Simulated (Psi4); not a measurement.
# SiCNClF2 (SMILES N#C[Si](F)(F)Cl) at CAM-B3LYP/cc-pVDZ

Aim: the vertical ionisation energy of SiCNClF2 at CAM-B3LYP/cc-pVDZ, from 2 runs. 

The results are computed with Psi4 1.11.

11 further runs of the same task are left out: 10 that didn't finish, 1 set aside as unsound or not needed.

## (1) The molecule

The species is SiCNClF2 (6 atoms), meant as a singlet with charge 0. SMILES: `N#C[Si](F)(F)Cl`. Geometry: relaxed at PBE0-D4/def2-TZVP.

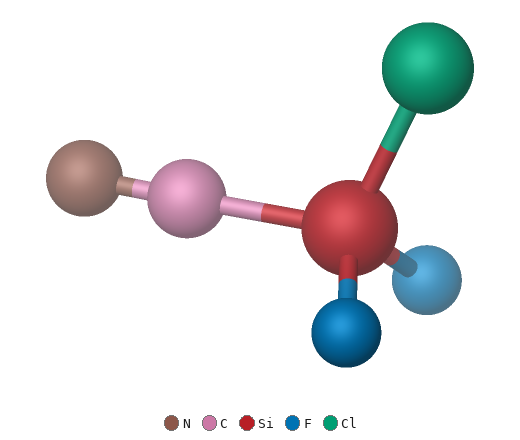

Viewed from a chosen angle; nitrogen brown, carbon pink, silicon red, fluorine blue, chlorine teal.

## (2) Energy and gradient at CAM-B3LYP/cc-pVDZ

input.in

```
memory 2200 MB

molecule {
  0 1
  N      1.925400    -1.092200     1.077400
  C      1.030100    -0.609300     0.540000
  Si    -0.394400     0.176700    -0.290300
  F     -1.487900    -0.920300    -0.527700
  F      0.087600     0.719200    -1.679000
  Cl    -1.118900     1.661900     0.833400
  symmetry c1
}

set globals {
  puream true
  e_convergence 1e-09
  d_convergence 1e-08
  scf_type pk
  dft_radial_points 99
  dft_spherical_points 590
}

energy_value, wavefunction = gradient("cam-b3lyp/cc-pVDZ", return_wfn=True)
oeprop(wavefunction, "MAYER_INDICES", "LOWDIN_CHARGES", "MULLIKEN_CHARGES", title="CAM-B3LYP")
```

Run with:

```console
$ psi4 input.in input.out -n 1
```

input.out:

```text
[...]
  Running in c1 symmetry.
[...]
  Nuclear repulsion =  351.977762816507550
[...]
  Multiplicity = 1
[...]
  Nalpha       = 31
  Nbeta        = 31
[...]
    Number of basis functions: 92
[...]
   @RKS iter   1: -1042.18195930988009   -5.74321e-01   6.54181e-03 ADIIS/DIIS
[...]
   @RKS iter  11: -1042.32830583273449   -1.90994e-11   9.92448e-09 DIIS
[...]
    Orbital Energies [Eh]
    ---------------------
    Doubly Occupied:
       1A   -101.655687     2A    -66.389336     3A    -24.819371
       4A    -24.819333     5A    -14.450919     6A    -10.316295
       7A     -9.577389     8A     -7.338587     9A     -7.331994
      10A     -7.331990    11A     -5.525754    12A     -3.886605
      13A     -3.885719    14A     -3.883866    15A     -1.341696
      16A     -1.319995    17A     -1.023294    18A     -0.966224
      19A     -0.721414    20A     -0.634083    21A     -0.615073
      22A     -0.593506    23A     -0.554374    24A     -0.551246
      25A     -0.536733    26A     -0.510136    27A     -0.463506
      28A     -0.454629    29A     -0.448944    30A     -0.438038
      31A     -0.431482
[...]
  @RKS Final Energy: -1042.32830583273449
   => Energetics <=
    Nuclear Repulsion Energy =            351.9777628165075498
    One-Electron Energy =               -2139.9736275422260405
    Two-Electron Energy =                 807.9683017047550493
    DFT Exchange-Correlation Energy =     -62.3007428117710518
    Empirical Dispersion Energy =           0.0000000000000000
    VV10 Nonlocal Energy =                  0.0000000000000000
    Total Energy =                      -1042.3283058327344861
[...]
 Multipole Moments:
 ------------------------------------------------------------------------------------
     Multipole            Electronic (a.u.)      Nuclear  (a.u.)        Total (a.u.)
 ------------------------------------------------------------------------------------
 L = 1.  Multiply by 2.5417464519 to convert [e a0] to [Debye]
 Dipole X            :         -2.0625274            1.5101730           -0.5523545
 Dipole Y            :          0.9612766           -0.5214814            0.4397952
 Dipole Z            :         -1.4540437            1.3238881           -0.1301556
 Magnitude           :                                                    0.7179525
[...]
  -Total Gradient:
     Atom            X                  Y                   Z
    ------   -----------------  -----------------  -----------------
       1       -0.011940945881     0.006508659740    -0.007075834846
       2        0.007671532552    -0.004139543902     0.004619682171
       3       -0.016263560650    -0.005320112551    -0.030048859085
       4        0.026956991849     0.026453499620     0.005675255415
       5       -0.011550618444    -0.013619056421     0.033882483705
       6        0.005098773493    -0.009838041319    -0.007026132847
[...]
  Mulliken Charges: (a.u.)
   Center  Symbol    Alpha    Beta     Spin     Total
       1     N     3.51088  3.51088  0.00000 -0.02176
       2     C     3.09144  3.09144  0.00000 -0.18287
       3    SI     6.59993  6.59993  0.00000  0.80014
       4     F     4.61858  4.61858  0.00000 -0.23716
       5     F     4.61855  4.61855  0.00000 -0.23709
       6    CL     8.56063  8.56063  0.00000 -0.12126
   Total alpha = 31.00000, Total beta = 31.00000, Total charge = -0.00000
  Lowdin Charges: (a.u.)
   Center  Symbol    Alpha    Beta     Spin     Total
[...]
```

It took 72 s on 1 thread of Intel Xeon 6975P-C (Granite Rapids), shared host; peak memory 1.2 GiB.

## (3) The doublet cation at the same level

cclf2nsi.xyz

```xyz
6
CClF2NSi
N      1.925400    -1.092200     1.077400
C      1.030100    -0.609300     0.540000
Si    -0.394400     0.176700    -0.290300
F     -1.487900    -0.920300    -0.527700
F      0.087600     0.719200    -1.679000
Cl    -1.118900     1.661900     0.833400
```

job.py

```python
import psi4

psi4.set_memory('2200 MB')
psi4.set_num_threads(1)
psi4.set_output_file('psi4.out', False)

with open('cclf2nsi.xyz') as f:
    atoms = ''.join(f.readlines()[2:])
geom = psi4.geometry('1 2\n' + atoms + 'symmetry c1')

psi4.set_options({
    'reference': 'uks',
    'puream': True,
    'e_convergence': 1e-09,
    'd_convergence': 1e-08,
    'scf_type': 'pk',
    'dft_radial_points': 99,
    'dft_spherical_points': 590,
    'maxiter': 100,
})

energy_value = psi4.gradient("cam-b3lyp/cc-pVDZ")
print('gradient / Eh bohr^-1')
print(energy_value.np.round(6))
```

Run with:

```console
$ python job.py
```

psi4.out:

```text
[...]
  Running in c1 symmetry.
[...]
  Nuclear repulsion =  351.977762816507550
[...]
  Multiplicity = 2
[...]
  Nalpha       = 31
  Nbeta        = 30
[...]
    Number of basis functions: 92
[...]
   @UKS iter   1: -1041.63610747499774   -2.84691e-02   7.06340e-03 ADIIS/DIIS
[...]
   @UKS iter  24: -1041.85165738532874   -5.22959e-12   7.34974e-09 DIIS
[...]
   @S^2 Observed:                7.673924973E-01
[...]
    Orbital Energies [Eh]
    ---------------------
    Alpha Occupied:
       1A   -101.954486     2A    -66.612305     3A    -25.014319
       4A    -25.014284     5A    -14.738891     6A    -10.598212
       7A     -9.873190     8A     -7.638443     9A     -7.630733
      10A     -7.624072    11A     -5.748913    12A     -4.109132
      13A     -4.108831    14A     -4.107662    15A     -1.534236
      16A     -1.511792    17A     -1.312762    18A     -1.248197
      19A     -0.954226    20A     -0.846563    21A     -0.810811
      22A     -0.806585    23A     -0.754367    24A     -0.752571
      25A     -0.745518    26A     -0.732904    27A     -0.730504
      28A     -0.723309    29A     -0.707498    30A     -0.703241
      31A     -0.694339
[...]
  @UKS Final Energy: -1041.85165738532874
   => Energetics <=
    Nuclear Repulsion Energy =            351.9777628165075498
    One-Electron Energy =               -2125.0792879658497441
    Two-Electron Energy =                 793.3042138361662410
    DFT Exchange-Correlation Energy =     -62.0543460721527325
    Empirical Dispersion Energy =           0.0000000000000000
    VV10 Nonlocal Energy =                  0.0000000000000000
    Total Energy =                      -1041.8516573853287355
[...]
 Multipole Moments:
 ------------------------------------------------------------------------------------
     Multipole            Electronic (a.u.)      Nuclear  (a.u.)        Total (a.u.)
 ------------------------------------------------------------------------------------
 L = 1.  Multiply by 2.5417464519 to convert [e a0] to [Debye]
 Dipole X            :         -1.3691583            1.5101730            0.1410146
 Dipole Y            :          1.1221266           -0.5214814            0.6006452
 Dipole Z            :         -0.2760710            1.3238881            1.0478171
 Magnitude           :                                                    1.2159689
[...]
  -Total Gradient:
     Atom            X                  Y                   Z
    ------   -----------------  -----------------  -----------------
       1       -0.059744842159     0.033198487142    -0.034480735921
       2        0.052461433207    -0.037399055065     0.018540968927
       3       -0.004230729340     0.022779658263     0.026439185091
       4        0.018142408895     0.015877373168    -0.003648139354
       5       -0.010424675496    -0.013851123413     0.017295207992
       6        0.003768314619    -0.020559919640    -0.024120229212
[...]
```

Standard output:

```text
gradient / Eh bohr^-1
[[-0.059745  0.033198 -0.034481]
 [ 0.052461 -0.037399  0.018541]
 [-0.004231  0.02278   0.026439]
 [ 0.018142  0.015877 -0.003648]
 [-0.010425 -0.013851  0.017295]
 [ 0.003768 -0.02056  -0.02412 ]]
```

Run time: 89 s. Hardware: 1 thread of Intel Xeon 6975P-C (Granite Rapids), shared host; peak memory 1.2 GiB.

## (4) What came out

At CAM-B3LYP/cc-pVDZ:

| quantity | value |
| --- | --- |
| singlet SiCNClF2: total energy | -1042.32831 Eh |
| singlet SiCNClF2: dipole moment | 1.82 D |
| singlet SiCNClF2: HOMO energy | -11.74 eV |
| singlet SiCNClF2: LUMO energy | 0.09 eV |
| singlet SiCNClF2: HOMO–LUMO gap | 11.83 eV |
| singlet SiCNClF2: largest force on an atom | 1.969 eV/Å |
| doublet cation: total energy | -1041.85166 Eh |
| doublet cation: HOMO energy (highest over α and β) | -17.80 eV |
| doublet cation: LUMO energy (lowest over α and β) | -14.19 eV |
| doublet cation: ⟨S²⟩ | 0.767 |
| doublet cation: largest force on an atom | 3.937 eV/Å |
| vertical ionisation energy (to the doublet cation) | 12.970 eV |

In words: The vertical ionisation energy comes to 12.97 eV (1251 kJ/mol). The largest force (singlet SiCNClF2) is 1.97 eV/Å: the shape isn't a stationary point for this species at this level. −ε(HOMO) before ionisation, 11.74 eV, is 1.23 eV below this ionisation energy. Mulliken charges (singlet SiCNClF2) run from -0.24 on F4 to +0.80 on Si3; they depend strongly on the basis.
